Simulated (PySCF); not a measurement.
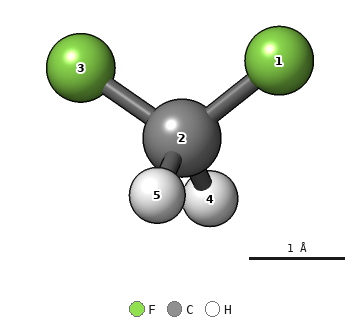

**Figure 1.** The structure (ball-and-stick view, seen at a tilt; atoms are numbered from 1 in the order of the input). Bond lengths as drawn: C–F 1.34 Å and C–H 1.10 Å.

**Core-level calculation of CH2F2**

The run: core-level calculation of CH2F2, SMILES FCF. Method and program: delta-SCF UKS SCAN, cc-pCVTZ on the ionised atom, pcseg-1 elsewhere, spin-free X2C (PySCF 2.14.0).

Figures and captions count atoms from 1; the log counts them from 0 in places.

Input file:
```
{"job": {"kind": "xps", "basis": "cc-pCVTZ"}, "charge": 0, "multiplicity": 1}
F     -1.066845     0.843986    -0.051491
C      0.014705     0.047199     0.000559
F      1.125405     0.804026    -0.008139
H     -0.014811    -0.537642     0.937040
H      0.020008    -0.608604    -0.888206
```

The first line tells a small driver script what to run in PySCF; the rest is the geometry in Å.

Run on 1 CPU thread, shared host.

Launch command:
```bash
OMP_NUM_THREADS=1 python <driver script> task.json out
```

What the program printed:
```
ground state, core basis on atom 0 (F), 81 functions
  cycle   1  E = -239.05469879  |g| = 6.44e-01
  cycle   2  E = -238.94299084  |g| = 1.09e+00
  cycle   3  E = -239.11333194  |g| = 4.25e-02
  cycle   4  E = -239.11355375  |g| = 2.70e-02
  cycle   5  E = -239.11366050  |g| = 8.51e-03
  cycle   6  E = -239.11367138  |g| = 2.41e-03
  cycle   7  E = -239.11367247  |g| = 5.76e-04
  cycle   8  E = -239.11367259  |g| = 2.71e-05
  E(ground) = -239.10923099 Eh
hole in F 1s of atom 0
  cycle   1  E = -212.75168242  |g| = 2.57e+00
  cycle   2  E = -212.59498361  |g| = 2.17e+00
  cycle   3  E = -213.51058962  |g| = 5.66e-01
  cycle   4  E = -213.54837970  |g| = 4.41e-01
  cycle   5  E = -213.61066306  |g| = 3.67e-02
  cycle   6  E = -213.61108976  |g| = 7.92e-03
  cycle   7  E = -213.61111207  |g| = 2.41e-03
  cycle   8  E = -213.61111488  |g| = 5.04e-04
  cycle   9  E = -213.61111353  |g| = 9.55e-05
  E(ion) = -213.61280600 Eh   <S^2> = 0.7568   hole on atom = 1.000   binding energy = 693.793 eV
ground state, core basis on atom 1 (C), 81 functions
  cycle   1  E = -239.08271520  |g| = 8.17e-02
  cycle   2  E = -239.08091914  |g| = 1.34e-01
  cycle   3  E = -239.08369391  |g| = 6.81e-03
  cycle   4  E = -239.08370294  |g| = 2.78e-03
  cycle   5  E = -239.08370403  |g| = 8.99e-04
  cycle   6  E = -239.08370187  |g| = 2.47e-04
  E(ground) = -239.07652900 Eh
hole in C 1s of atom 1
  cycle   1  E = -227.67906415  |g| = 1.48e+00
  cycle   2  E = -226.80098307  |g| = 2.06e+00
  cycle   3  E = -228.09451031  |g| = 5.60e-01
  cycle   4  E = -228.17796015  |g| = 2.23e-01
  cycle   5  E = -228.19367808  |g| = 2.56e-02
  cycle   6  E = -228.19391064  |g| = 4.74e-03
  cycle   7  E = -228.19392874  |g| = 2.34e-03
  cycle   8  E = -228.19393060  |g| = 2.49e-03
  cycle   9  E = -228.19393278  |g| = 8.45e-04
  cycle  10  E = -228.19393360  |g| = 6.19e-05
  E(ion) = -228.18865990 Eh   <S^2> = 0.7713   hole on atom = 1.000   binding energy = 296.274 eV
```

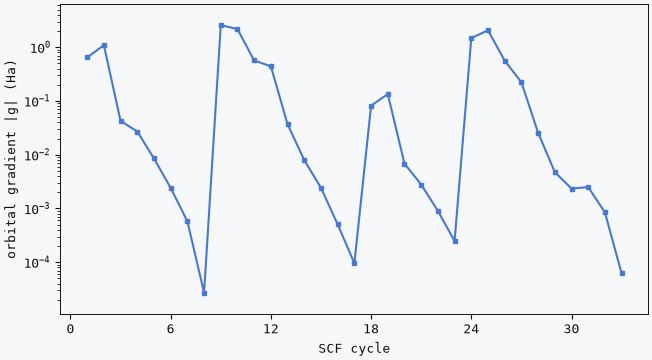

**Figure 2.** Convergence of the self-consistent field: orbital gradient |g| against the SCF cycle. All cycles printed in the log are drawn one after another.

Summary:

| quantity | value |
| --- | --- |
| outcome | converged |
| wall time | 2.9 s |
| peak memory | 0.34 GiB |

Hardware: one thread of Arm Neoverse V2. The machine was shared with other jobs.
